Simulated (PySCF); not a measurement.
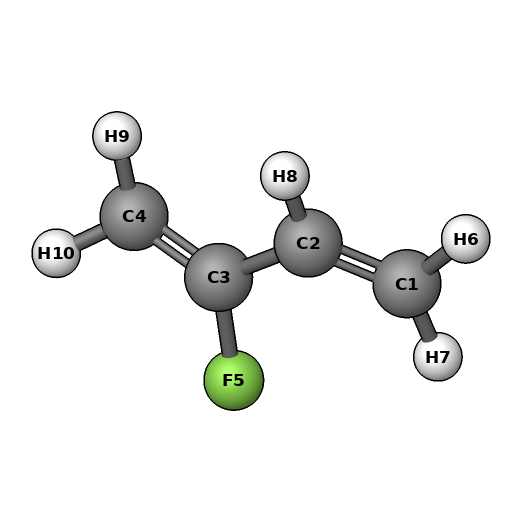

The questions are on isotropic NMR shieldings of the H atoms. Geometry: a frame of a GFN2-xTB molecular-dynamics simulation, not a minimum. Level of theory: GIAO PBE0/pcSseg-1 NMR shielding, non-relativistic, gas phase (PySCF 2.14.0).

**Which H atom is the most shielded (lowest chemical shift)?**

H9 (27.14 ppm).

**Which H atom is the least shielded (highest chemical shift)?**

H7 (24.69 ppm).

**How wide is the range of H shifts?**

2.45 ppm.

Give the isotropic NMR shieldings of the H atoms atom by atom.

| atom | σ (ppm) |
| --- | --- |
| H6 | 25.34 |
| H7 | 24.69 |
| H8 | 25.89 |
| H9 | 27.14 |
| H10 | 27.00 |

Cost: the PBE0/pcSseg-1 NMR shielding run behind this (10 atoms in its input) took 16 s on one thread (processor not recorded).
